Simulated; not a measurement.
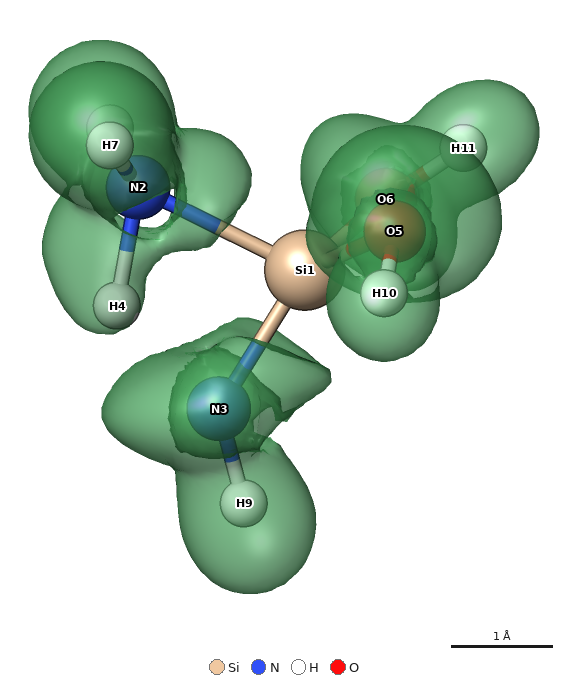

*H6N2O2Si. Isosurface of the electron localisation function at 0.75 (green), seen at a tilt. Core shells and regions of very low density are left out.*

A transition-state structure; geometry: PBE0-D4/def2-TZVP.

Method: RKS PBE0-D4/def2-TZVPP.

```xyz
11

Si   -0.4686   -0.0354    0.0122
N     1.3205    0.4545    0.1622
N     0.0277   -1.4748    0.6035
H     1.2415   -0.6816    0.5621
O    -0.9628    0.1847   -1.5453
O    -1.3491    1.0553    0.8600
H     1.8625    0.6134   -0.6766
H     1.5511    1.1464    0.8633
H    -0.4597   -2.2904    0.9274
H    -0.8406   -0.5870   -2.1012
H    -1.9223    1.6149    0.3324
```

**What do the ELF domains correspond to?**

The surface consists of one joined region spread over several atoms (H, N), in which their bonds and any lone pairs are merged, one joined region spread over several atoms (H, N, Si), in which their bonds and any lone pairs are merged and two joined regions spread over several atoms (H, O), in which their bonds and any lone pairs are merged.

Values along some short contacts:
Si–N (1.63 Å): the ELF peaks at about 0.85 between the atoms; a short, strongly polar bond. Si–O (1.64 Å): the ELF peaks at about 0.85 between the atoms; a shared but strongly polarised pair.

Cost: the PBE0-D4/def2-TZVPP run behind this (11 atoms in its input) needed 3.4 s (wall time) on 8 threads of Arm Neoverse V1. The command was `dft run in.yaml --threads 8 --pin off --events-out ev --progress --plain --max-ram 19148MiB`. The host was shared, and the program was a development build.
